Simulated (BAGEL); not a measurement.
# C2H7BO (BH2(OEt)) at B3LYP/def2-SVP (density fitting with qzvpp-jkfit)

Aim: the energy change on altering one bond length of C2H7BO (BH2(OEt)) at B3LYP/def2-SVP (density fitting with qzvpp-jkfit), from 2 runs. 

Program for the calculation: BAGEL 1.2.2.

1 further run of the same task is left out (it didn't finish).

### 1 Starting point

C2H7BO: 11 atoms, total charge 0, spin state singlet. As SMILES, `[H]B([H])OCC`. Geometry: relaxed at GFN2-xTB. This is one conformer, not always the lowest.

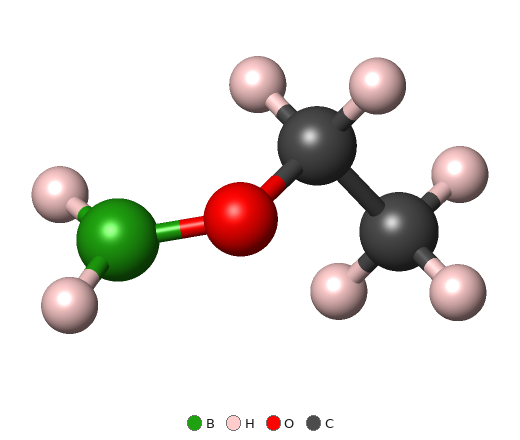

The structure, seen from a chosen angle (boron green, hydrogen pink, oxygen red, carbon dark grey).

### 2 The energy at B3LYP/def2-SVP (density fitting with qzvpp-jkfit)

Contents of job.json:

```json
{ "bagel": [

{
  "title": "molecule",
  "basis": "svp",
  "df_basis": "qzvpp-jkfit",
  "angstrom": true,
  "geometry": [
    { "atom": "B", "xyz": [       0.896900,       1.425140,      -0.951480 ] },
    { "atom": "H", "xyz": [       1.980190,       1.037980,      -0.673950 ] },
    { "atom": "H", "xyz": [       0.716970,       2.208590,      -1.803920 ] },
    { "atom": "O", "xyz": [      -0.186370,       1.015150,      -0.316460 ] },
    { "atom": "C", "xyz": [      -0.193750,       0.056680,       0.717520 ] },
    { "atom": "C", "xyz": [      -0.699100,      -1.283870,       0.195040 ] },
    { "atom": "H", "xyz": [       0.813470,      -0.061360,       1.137580 ] },
    { "atom": "H", "xyz": [      -0.863710,       0.431950,       1.499810 ] },
    { "atom": "H", "xyz": [      -0.732350,      -2.008520,       1.003870 ] },
    { "atom": "H", "xyz": [      -1.696180,      -1.170730,      -0.222880 ] },
    { "atom": "H", "xyz": [      -0.036080,      -1.651000,      -0.585120 ] }
  ]
},

{
  "title": "ks",
  "xc_func": "b3lyp"
},

{
  "title": "print",
  "file": "orbitals.molden",
  "orbitals": true
}

]}
```

Run with:

```bash
$ BAGEL_NUM_THREADS=1 BAGEL job.json > job.out
```

Log:

```text
* using 1 threads per process

  ===============================================================
  ===============================================================

  *** Geometry ***

  { "atom" : "B", "xyz" : [      1.694895,      2.693124,     -1.798037 ] },
  { "atom" : "H", "xyz" : [      3.742017,      1.961498,     -1.273581 ] },
  { "atom" : "H", "xyz" : [      1.354877,      4.173630,     -3.408915 ] },
  { "atom" : "O", "xyz" : [     -0.352188,      1.918355,     -0.598023 ] },
  { "atom" : "C", "xyz" : [     -0.366134,      0.107110,      1.355916 ] },
  { "atom" : "C", "xyz" : [     -1.321108,     -2.426163,      0.368572 ] },
  { "atom" : "H", "xyz" : [      1.537236,     -0.115954,      2.149715 ] },
  { "atom" : "H", "xyz" : [     -1.632175,      0.816267,      2.834230 ] },
  { "atom" : "H", "xyz" : [     -1.383941,     -3.795553,      1.897039 ] },
  { "atom" : "H", "xyz" : [     -3.205316,     -2.212359,     -0.421182 ] },
  { "atom" : "H", "xyz" : [     -0.068181,     -3.119938,     -1.105717 ] },

  Number of auxiliary basis functions:      428

  Since a DF basis is specified, we compute 2- and 3-index integrals:
    o Being stored without compression. Storage requirement is 0.028 GB

  Number of basis functions:       91
  Number of electrons      :       32

    * METHOD: MOLECULE                             0.15

  *** Kohn-Sham DFT ***

    * Removing 20921 points whose weight is below 1.00e-10
    * Grid points: 143045

  === Nuclear Repulsion ===
   119.0190877710

       - DIIS with orbital gradients will be used.

  === KS iteration (b3lyp / svp) ===
      0       -148.44270936          0.13904795           0.36
      1       -140.55815384          0.14056607           0.34
      2       -149.42680236          0.17649664           0.35
      3       -169.49176331          0.09795650           0.34
      4       -174.60091284          0.09752336           0.34
      5       -180.01977472          0.02653514           0.36
      6       -180.13670571          0.02180021           0.37
      7       -180.33342603          0.01139905           0.45
      8       -180.38051705          0.00558203           0.35
      9       -180.39488814          0.00180253           0.36
     10       -180.39636479          0.00031108           0.35
     11       -180.39641643          0.00006890           0.34
     12       -180.39641897          0.00001657           0.35
     13       -180.39641908          0.00000748           0.33
     14       -180.39641911          0.00000272           0.35
     15       -180.39641911          0.00000184           0.45
     16       -180.39641911          0.00000016           0.37
     17       -180.39641911          0.00000002           0.37
     18       -180.39641911          0.00000001           0.35
     19       -180.39641911          0.00000000           0.34
    * SCF iteration converged.

    * Permanent dipole moment:
           (    0.092939,     0.551064,    -0.515448) a.u.

    * METHOD: KS                                   7.99

    * METHOD: PRINT                                0.01

  ===============================================================
```

Wall time 8.4 s (1 thread of AMD EPYC 9R45 (Zen 5), shared host); peak memory 0.56 GiB.

### 3 The distorted shape

Contents of input.json:

```json
{ "bagel": [

{
  "title": "molecule",
  "basis": "svp",
  "df_basis": "qzvpp-jkfit",
  "angstrom": true,
  "geometry": [
    { "atom": "B", "xyz": [       0.745834,       1.442844,      -1.014482 ] },
    { "atom": "H", "xyz": [       1.829124,       1.055684,      -0.736952 ] },
    { "atom": "H", "xyz": [       0.565904,       2.226294,      -1.866922 ] },
    { "atom": "O", "xyz": [      -0.337436,       1.032854,      -0.379462 ] },
    { "atom": "C", "xyz": [      -0.344816,       0.074384,       0.654518 ] },
    { "atom": "C", "xyz": [      -0.850166,      -1.266166,       0.132038 ] },
    { "atom": "H", "xyz": [       0.813470,      -0.061360,       1.137580 ] },
    { "atom": "H", "xyz": [      -1.014776,       0.449654,       1.436808 ] },
    { "atom": "H", "xyz": [      -0.883416,      -1.990816,       0.940868 ] },
    { "atom": "H", "xyz": [      -1.847246,      -1.153026,      -0.285882 ] },
    { "atom": "H", "xyz": [      -0.187146,      -1.633296,      -0.648122 ] }
  ]
},

{ "title": "ks", "xc_func": "b3lyp" },

{ "title": "print", "file": "orbitals.molden", "orbitals": true }

]}
```

Run with:

```bash
$ BAGEL_NUM_THREADS=1 BAGEL input.json > input.out
```

Log:

```text
* using 1 threads per process

  ===============================================================
  ===============================================================

  *** Geometry ***

  { "atom" : "B", "xyz" : [      1.409422,      2.726580,     -1.917093 ] },
  { "atom" : "H", "xyz" : [      3.456543,      1.994954,     -1.392637 ] },
  { "atom" : "H", "xyz" : [      1.069404,      4.207086,     -3.527971 ] },
  { "atom" : "O", "xyz" : [     -0.637662,      1.951811,     -0.717079 ] },
  { "atom" : "C", "xyz" : [     -0.651608,      0.140565,      1.236860 ] },
  { "atom" : "C", "xyz" : [     -1.606581,     -2.392707,      0.249516 ] },
  { "atom" : "H", "xyz" : [      1.537236,     -0.115954,      2.149715 ] },
  { "atom" : "H", "xyz" : [     -1.917649,      0.849723,      2.715174 ] },
  { "atom" : "H", "xyz" : [     -1.669414,     -3.762097,      1.777983 ] },
  { "atom" : "H", "xyz" : [     -3.490789,     -2.178903,     -0.540239 ] },
  { "atom" : "H", "xyz" : [     -0.353655,     -3.086482,     -1.224773 ] },

  Number of auxiliary basis functions:      428

  Since a DF basis is specified, we compute 2- and 3-index integrals:
    o Being stored without compression. Storage requirement is 0.028 GB

  Number of basis functions:       91
  Number of electrons      :       32

    * METHOD: MOLECULE                             0.16

  *** Kohn-Sham DFT ***

    * Removing 20717 points whose weight is below 1.00e-10
    * Grid points: 143249

  === Nuclear Repulsion ===
   118.3718089946

       - DIIS with orbital gradients will be used.

  === KS iteration (b3lyp / svp) ===
      0       -148.41213531          0.13832851           0.35
      1       -141.06172090          0.13901593           0.33
      2       -149.51642862          0.17283222           0.33
      3       -169.69923252          0.09695704           0.33
      4       -175.06354263          0.09665022           0.34
      5       -179.99390605          0.02716547           0.33
      6       -180.08236393          0.02342091           0.34
      7       -180.32089461          0.01136627           0.34
      8       -180.36963721          0.00567096           0.34
      9       -180.38396695          0.00192613           0.35
     10       -180.38568346          0.00026632           0.35
     11       -180.38572080          0.00007419           0.33
     12       -180.38572362          0.00002397           0.34
     13       -180.38572387          0.00001037           0.34
     14       -180.38572392          0.00000416           0.35
     15       -180.38572392          0.00000185           0.35
     16       -180.38572392          0.00000027           0.36
     17       -180.38572392          0.00000004           0.35
     18       -180.38572392          0.00000001           0.34
     19       -180.38572392          0.00000000           0.35
    * SCF iteration converged.

    * Permanent dipole moment:
           (    0.136689,     0.539727,    -0.469725) a.u.

    * METHOD: KS                                   7.60

    * METHOD: PRINT                                0.01

  ===============================================================
```

It took 8.1 s on 1 thread of AMD EPYC 9R45 (Zen 5), shared host; peak memory 0.56 GiB.

### 4 Summary of results

Level: B3LYP/def2-SVP (density fitting with qzvpp-jkfit).

| quantity | value |
| --- | --- |
| first shape: total energy | -180.39642 Eh |
| first shape: dipole moment | 1.93 D |
| first shape: HOMO energy | -8.11 eV |
| first shape: LUMO energy | -0.23 eV |
| first shape: HOMO–LUMO gap | 7.88 eV |
| distorted shape: total energy | -180.38572 Eh |
| distorted shape: dipole moment | 1.85 D |
| distorted shape: HOMO energy | -8.15 eV |
| distorted shape: LUMO energy | -0.26 eV |
| distorted shape: HOMO–LUMO gap | 7.88 eV |
| energy change with the C5–H7 bond stretched from 1.098 to 1.262 Å | 0.291 eV |

What this shows: With the C5–H7 bond stretched from 1.098 to 1.262 Å the energy rises by 0.29 eV (28.1 kJ/mol). The first shape isn't relaxed at this level, so the change isn't measured from a minimum.
